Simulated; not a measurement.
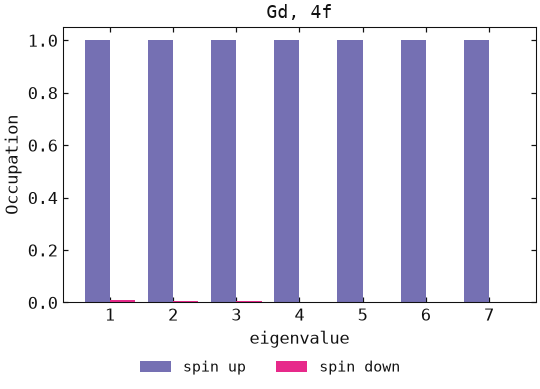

Eigenvalues of the local occupation matrix of the f shell (Löwdin-orthogonalised atomic projectors). System: GdSBr (slab), 3 atoms in the cell, 1T type. DFT PBE+U+D3(BJ), scalar-relativistic, plane waves, PAW, Ueff = 6 eV on Gd f, spin-polarised, 6×6×1 k mesh, 420 eV cutoff.

Counting eigenvalues over 0.6 as filled, Gd has 7 filled f states (f⁷), 7 up and 0 down; the eigenvalues sum to 7.0.

The run may have settled in a state above the lowest, so this need not be the ground state. The atoms aren't at rest in this cell (largest force 3.4 eV/Å), so the relaxed material can differ. The k mesh is coarse for this system. Spin-orbit coupling is left out, which matters for Gd. Open shells can settle in several states, and this one need not be the lowest.

Time and hardware: the PBE+U+D3(BJ) single point behind this (3 atoms in its input) needed 7.5 s (wall time) on 4 threads of Intel Xeon Platinum 8488C (Sapphire Rapids), with a peak memory of 0.99 GiB. The host was shared, so the time is rough. The program was a development build.
